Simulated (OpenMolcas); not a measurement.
Run report: NH$_{3}$ (charge +1), single-point calculation

NH$_{3}$, charge +1, multiplicity 2, computed with CASPT2/pcseg-0 (OpenMolcas 26.06).

The geometry comes from this level: GFN2-xTB.

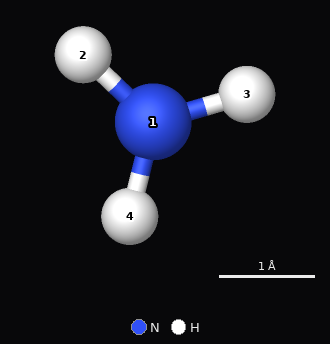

The structure (ball-and-stick view, seen on its broad side; atoms are numbered from 1 in the order of the input). Bond lengths as drawn: H–N 1.03 Å.

**Input**
```
>>> EXPORT MOLCAS_PRINT=2

&gateway
  baslib = $CurrDir
  coord = mol.xyz
  basis = pcseg-0
  group = NoSym

&seward

&rasscf
  fileorb = $CurrDir/step2.RasOrb
  spin = 2
  nactel = 7 0 0
  inactive = 1
  ras2 = 7
  orblisting = Nothing
  orbappear = Compact

&caspt2
  ipea = 0.25
  imaginary = 0.1
  frozen = 1
```

**File mol.xyz**
```
4

N      0.000140    -0.000820    -0.000330
H      0.510700    -0.238750     0.859300
H     -0.995460    -0.239520    -0.089810
H      0.484620     0.479080    -0.769160
```

Machine: 1 thread of Arm Neoverse V2, 24 GiB of memory available, shared host.

Command:
```bash
export MOLCAS_MEM=1860
pymolcas step3.inp > step3.log
```

**Log**
```
--- Start Module: gateway ---

                                              &GATEWAY

                       available to each process: 1.9 GB of memory, 1 thread

 Basis Set     1 Label: N.PCSEG-0
 Basis set is read from library:.
 basistype.tbl is not found

 Basis Set     2 Label: H.PCSEG-0
 Basis set is read from library:.
 basistype.tbl is not found

++    Symmetry information:
      ---------------------

                    Character Table for C1

                             E
                    a        1  x, y, xy, Rz, z, xz, Ry, yz, Rx, I
--

++    Basis set information:
      ----------------------

      Basis set label: N.PCSEG-0.........

      Electronic valence basis set:
      ------------------
      Associated Effective Charge   7.000000 au
      Associated Actual Charge      7.000000 au
      Nuclear Model: Point charge

      Shell  nPrim  nBasis  Cartesian Spherical Contaminant
         s       6       3        X
         p       3       2        X

      Basis set label: H.PCSEG-0.........

      Electronic valence basis set:
      ------------------
      Associated Effective Charge   1.000000 au
      Associated Actual Charge      1.000000 au
      Nuclear Model: Point charge

      Shell  nPrim  nBasis  Cartesian Spherical Contaminant
         s       3       2        X
--

++    Molecular structure info:
      -------------------------

                    ************************************************
                    **** Cartesian Coordinates / bohr, angstrom ****
                    ************************************************

     Center  Label                x              y              z                     x              y              z
        1      N1               0.000265      -0.001550      -0.000624              0.000140      -0.000820      -0.000330
        2      H2               0.965083      -0.451172       1.623842              0.510700      -0.238750       0.859300
        3      H3              -1.881147      -0.452627      -0.169716             -0.995460      -0.239520      -0.089810
        4      H4               0.915799       0.905330      -1.453502              0.484620       0.479080      -0.769160

                    ***************************************
                    *    InterNuclear Distances / bohr    *
                    ***************************************

               1 N1            2 H2            3 H3            4 H4
    1 N1       0.000000
    2 H2       1.942144        0.000000
    3 H3       1.942105        3.364205        0.000000
    4 H4       1.942032        3.363416        3.363786        0.000000

                    *******************************************
                    *    InterNuclear Distances / angstrom    *
                    *******************************************

               1 N1            2 H2            3 H3            4 H4
    1 N1       0.000000
    2 H2       1.027738        0.000000
    3 H3       1.027718        1.780261        0.000000
    4 H4       1.027679        1.779843        1.780039        0.000000

                    **************************************
                    *    Valence Bond Angles / degree    *
                    **************************************
                          Atom centers                 Phi
                      2 H2       1 N1       3 H3       120.02
                      2 H2       1 N1       4 H4       119.98
                      3 H3       1 N1       4 H4       120.00
--

            Nuclear Potential Energy             11.70492046 au

--- Stop Module: gateway /rc=_RC_ALL_IS_WELL_ ---

--- Start Module: seward ---

                                              &SEWARD

                       available to each process: 1.9 GB of memory, 1 thread

               SEWARD will generate:
                  Multipole Moment integrals up to order  2
                  Kinetic Energy integrals
                  Nuclear Attraction integrals (point charge)
                  One-Electron Hamiltonian integrals
                  Velocity integrals
                  Orbital angular momentum around (  0.0002  -0.0012  -0.0005 )
                  Velocity quadrupole around (  0.0002  -0.0012  -0.0005 )
                  Two-Electron Repulsion integrals

                   Integrals are discarded if absolute value <: 1.00E-14
                   Integral cutoff threshold is set to       <: 1.00E-16

            Nuclear Potential Energy             11.70492046 au

      Basis set specifications :
      Symmetry species         a
      Basis functions           15

--- Stop Module: seward /rc=_RC_ALL_IS_WELL_ ---

--- Start Module: rasscf ---

                                              &RASSCF

                       available to each process: 1.9 GB of memory, 1 thread

      Header of the ONEINT file:
      --------------------------

      OrdInt status: non-squared

      Cartesian coordinates in angstrom:
      -----------------------------------------------------
      No.  Label        X            Y            Z
      -----------------------------------------------------
       1   N1         0.00014000  -0.00082000  -0.00033000
       2   H2         0.51070000  -0.23875000   0.85930000
       3   H3        -0.99546000  -0.23952000  -0.08981000
       4   H4         0.48462000   0.47908000  -0.76916000
      -----------------------------------------------------
      Nuclear repulsion energy =   11.70492046

++    Wave function specifications:
      -----------------------------

      Number of closed shell electrons           2
      Number of electrons in active shells       7
      Max number of holes in RAS1 space          0
      Max nr of electrons in RAS3 space          0
      Number of inactive orbitals                1
      Number of active orbitals                  7
      Number of secondary orbitals               7
      Spin quantum number                      0.5
      State symmetry                             1
--

++    Orbital specifications:
      -----------------------

      Symmetry species                           1
                                                 a
      Frozen orbitals                            0
      Inactive orbitals                          1
      Active orbitals                            7
      RAS1 orbitals                              0
      RAS2 orbitals                              7
      RAS3 orbitals                              0
      Secondary orbitals                         7
      Deleted orbitals                           0
      Number of basis functions                 15
--

++    CI expansion specifications:
      ----------------------------

      Number of CSFs                           784
      Number of determinants                  1225
      Number of root(s) required                 1
      Root chosen for geometry opt.              1
      CI root used                               1

      highest root included in the CI            1
      max. size of the explicit Hamiltonian    200
--

++    Optimization specifications:
      ----------------------------

      RASSCF algorithm: Conventional
      Maximum number of macro iterations       200
      Maximum number of SX iterations          100
      Threshold for RASSCF energy            1.000E-08
      Threshold for max MO rotation          1.000E-01
      Threshold for max BLB element          1.000E-04
      Level shift parameter                  5.000E-01
      Make Quasi-Newton update
--

      The MO-coefficients are taken from the file:
      step2.RasOrb
      Title: RASSCF average (pseudo-natural) orbitals

      Total molecular charge    1.00

      ************************************************************************************************************************
      *                                            Wave function control section                                             *
      ************************************************************************************************************************

                                         RASSCF iterations: Energy and convergence statistics
                                         ----------------------------------------------------

          iter iter root      energy       change     param      element    value   shift minimum  type update hh:mm:ss
 Nr of preliminary CI iterations:   4
        1   1    3    1   -55.78224925    0.00E+00   1.14E-04    5  15 1  3.99E-05   0.00   0.00    SX    NO    0:00:00
        2   1    3    1   -55.78224925   -5.59E-09   4.18E-05    1   6 1  4.03E-06   0.00   0.00    SX    NO    0:00:00
        3   1    2    1   -55.78224925   -4.96E-10  -1.53E-05    7  13 1 -1.10E-06   0.00   0.00    SX    NO    0:00:00
        4   4    3    1   -55.78224944   -1.87E-07* -8.10E-05    2   9 1 -3.28E-05   0.00   0.00    SX    NO    0:00:00
        5   1    3    1   -55.78224944   -3.07E-09   4.13E-05    1   6 1 -3.22E-06   0.00   1.28    QN   YES    0:00:00
      Convergence after  5 iterations
        6   2    3    1   -55.78224945   -9.82E-10   4.13E-05    4  13 1 -6.48E-06   0.00   1.28    QN   YES    0:00:00

      ************************************************************************************************************************
                                                      Wave function printout:
                       occupation of active orbitals, and spin coupling of open shells (u,d: Spin up or down)
      ************************************************************************************************************************

      Note: transformation to natural orbitals
      has been made, which may change the order of the CSFs.

      printout of CI-coefficients larger than  0.05 for root  1
      energy=     -55.782249
      conf/sym  1111111     Coeff  Weight
             1  222u000   0.98327 0.96681
            14  u22du00   0.05072 0.00257
            83  220u020   0.06459 0.00417
           100  u2duud0  -0.05412 0.00293
           115  202u002   0.06454 0.00417
           122  ud2uu0d   0.05413 0.00293

      Natural orbitals and occupation numbers for root  1
      sym 1:   1.983164   1.977560   1.977557   1.000000   0.021100   0.020312   0.020307

      ************************************************************************************************************************
      *                                                    Final results                                                     *
      ************************************************************************************************************************

++    Final optimization conditions:
      ------------------------------

      Average CI energy                             -55.78224945
      RASSCF energy for state  1                    -55.78224945
      Super-CI energy                                -0.00000000
      RASSCF energy change                            0.00000000
      Max change in MO coefficients               1.016E-04
      Max non-diagonal density matrix element     4.130E-05
      Maximum BLB matrix element                 -6.485E-06
      (orbital pair   4,  13 in symmetry   1)
      Norm of electronic gradient            1.247E-05
--

      Final state energy(ies):
      ------------------------

::    RASSCF root number  1 Total energy:    -55.78224945
      Von Neumann Entropy (Root   1) =  0.74805

      Mulliken population analysis for root number:  1
      -----------------------------------------------

++    Molecular charges:
      ------------------

      Mulliken charges per centre
      ---------------------------

                N1      H2      H3      H4
      Total    7.3530  0.5490  0.5490  0.5490

      N-E     -0.3530  0.4510  0.4510  0.4510

      Total electronic charge=    9.000000

      Total            charge=    1.000000
--

      Expectation values of various properties for root number:  1
      -----------------------------------------------------------

++    Molecular properties:
      ---------------------

      Charge (e):
                      =    1.0000
      Dipole Moment (debye):
      Origin of the operator (angstrom)=    0.0001   -0.0006   -0.0003
                   X= -8.7409E-04               Y=  4.5678E-03               Z=  1.9276E-03           Total=  5.0344E-03
      Center of Charge (angstrom)
                     X=   -0.00007513               Y=    0.00032456               Z=    0.00014944
      Quadrupole Moment (debye*angstrom):
      Origin of the operator (angstrom)=    0.0001   -0.0006   -0.0003
                  XX= -3.3905E+00              XY=  6.4936E-01              XZ=  2.8978E-01              YY= -5.5191E+00
                  YZ= -1.0281E+00              ZZ= -3.6677E+00
      In traceless form (debye*angstrom)
                  XX=  1.2028E+00              XY=  9.7404E-01              XZ=  4.3467E-01              YY= -1.9900E+00
                  YZ= -1.5422E+00              ZZ=  7.8711E-01
--

      Mulliken spin population analysis for root number:  1
      ---------------------------------------------------

++    Molecular charges:
      ------------------

      Mulliken spin population per centre
      ---------------------------

                N1      H2      H3      H4
      Total    1.0899 -0.0300 -0.0300 -0.0300

      Total electronic spin=    1.000000
--

      Average orbitals are written to the RASORB file
      Natural orbitals for root   1 are written to the RASORB.1 file
      Spin density orbitals for root   1 are written to the SPDORB.1 file

--- Stop Module: rasscf /rc=_RC_ALL_IS_WELL_ ---

--- Start Module: caspt2 ---

                                              &CASPT2

                       available to each process: 1.9 GB of memory, 1 thread

 ###############################################################################
 ###    WARNING: User changed nr of frozen orbitals.                         ###
 ###############################################################################

++    Wave function specifications:
      -----------------------------

      Number of closed shell electrons           0
      Number of electrons in active shells       7
      Max number of holes in RAS1 space          0
      Max number of electrons in RAS3 space      0
      Number of inactive orbitals                0
      Number of active orbitals                  7
      Number of secondary orbitals               7
      Spin quantum number                      0.5
      State symmetry                             1
      Number of CSFs                           784
      Number of CASSCF root(s) available         1
      CASPT2 state passed to geometry opt.       1
      A file JOBMIX will be created
      This is a CASSCF or RASSCF reference function
--

++    Orbital specifications:
      -----------------------

      Symmetry species                           1
                                                 a
      Frozen orbitals                            1
      Inactive orbitals                          0
      Active orbitals                            7
      Secondary orbitals                         7
      Deleted orbitals                           0
      Number of basis functions                 15
--

++    CASPT2 specifications:
      ----------------------

      Type of calculation                        SS-CASPT2
      Fock operator                              state-specific
      IPEA shift                                 0.25
      Real shift                                 0.00
      Imaginary shift                            0.10
      The input orbitals will be transformed to quasi-canonical
--

--------------------------------------------------------------------------------
 Estimated memory requirements:
  POLY3 :                   320654
  RHS:                      314190
  SIGMA :                   259604
  PRPCTL:                        0
 Available workspace:    232481720

++ CASPT2 computation for group   1

********************************************************************************
 Multi-State initialization phase begins for group   1
--------------------------------------------------------------------------------
********************************************************************************
 Compute H0 matrices for state    1
--------------------------------------------------------------------------------
--------------------------------------------------------------------------------
 H0 matrices have been computed.

********************************************************************************
  CASPT2 EQUATION SOLUTION
--------------------------------------------------------------------------------

  Total nr of CASPT2 parameters:
   Before reduction:        3626
   After  reduction:        3598

 Variance of |WF0>:       0.1049175382

 The contributions to the second order correlation energy in atomic units.
-----------------------------------------------------------------------------------------------------------------------------
  IT.      VJTU        VJTI        ATVX        AIVX        VJAI        BVAT        BJAT        BJAI        TOTAL       RNORM
-----------------------------------------------------------------------------------------------------------------------------
   1     0.000000    0.000000   -0.020687    0.000000    0.000000   -0.008572    0.000000    0.000000   -0.029258    0.005654
   2     0.000000    0.000000   -0.021084    0.000000    0.000000   -0.008588    0.000000    0.000000   -0.029671    0.000308
   3     0.000000    0.000000   -0.021086    0.000000    0.000000   -0.008588    0.000000    0.000000   -0.029674    0.000053
   4     0.000000    0.000000   -0.021085    0.000000    0.000000   -0.008588    0.000000    0.000000   -0.029673    0.000006
-----------------------------------------------------------------------------------------------------------------------------

  FINAL CASPT2 RESULT:

      Reference energy:         -55.7822494450
      E2 (Non-variational):      -0.0296728810
      Shift correction:          -0.0000262369
      E2 (Variational):          -0.0296991178
      Total energy:             -55.8119485628
      Residual norm:              0.0000007714
      Reference weight:           0.99138

      Contributions to the CASPT2 correlation energy
      Active & Virtual Only:         -0.0296728810
      One Inactive Excited:           0.0000000000
      Two Inactive Excited:           0.0000000000

++ Denominators, etc.
--------------------------------------------------------------------------------------------------------------
 Report on small energy denominators, large coefficients, and large energy contributions.
CASE  SYMM ACTIVE-MIX  NON-ACTIVE INDICES          DENOMINATOR     RHS VALUE       COEFFICIENT     CONTRIBUTION
ATVX     1  Mu1.0023  Se1.015                       3.17440210      0.15278294     -0.04703595     -0.00718629
ATVX     1  Mu1.0024  Se1.015                       3.25767119      0.09111555     -0.02732517     -0.00248975
--

   (Skipping property calculation,
    use PROP keyword to activate)
--

  Total CASPT2 energies:
::    CASPT2 Root  1     Total energy:    -55.81194856

  A NEW JOBIPH FILE NAMED 'JOBMIX' IS PREPARED.
********************************************************************************
--- Stop Module: caspt2 /rc=_RC_ALL_IS_WELL_ ---

.##################.
.# Happy landing! #.
.##################.

    Timing: Wall=1.45 User=1.21 System=0.23
```

**Key numbers**

| quantity | value |
| --- | --- |
| outcome | converged |
| total energy | −55.811949 hartree |
| CASSCF energy | −55.782249 hartree |
| basis functions | 15 |
| wall time | 1.6 s |
| peak memory | 0.37 GiB |
